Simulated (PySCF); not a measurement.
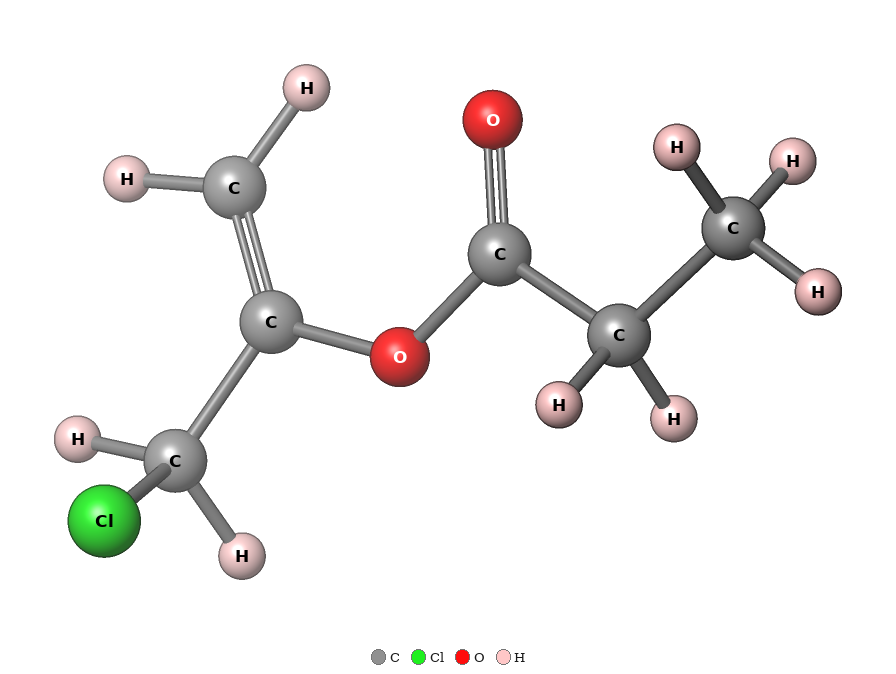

Orthographic view. Distant atoms are faded towards the background colour. The geometry was computed by an optimisation with PBE0-D3(BJ)/def2-SVP. No frequency run is at hand to confirm it as a minimum.

Q: Give the standard InChI.

A: InChI=1S/C6H9ClO2/c1-3-6(8)9-5(2)4-7/h2-4H2,1H3

Time and hardware: the PBE0-D3(BJ)/def2-SVP geometry optimisation behind this (18 atoms in its input) took 3.3 min of wall time on one thread (processor not recorded).
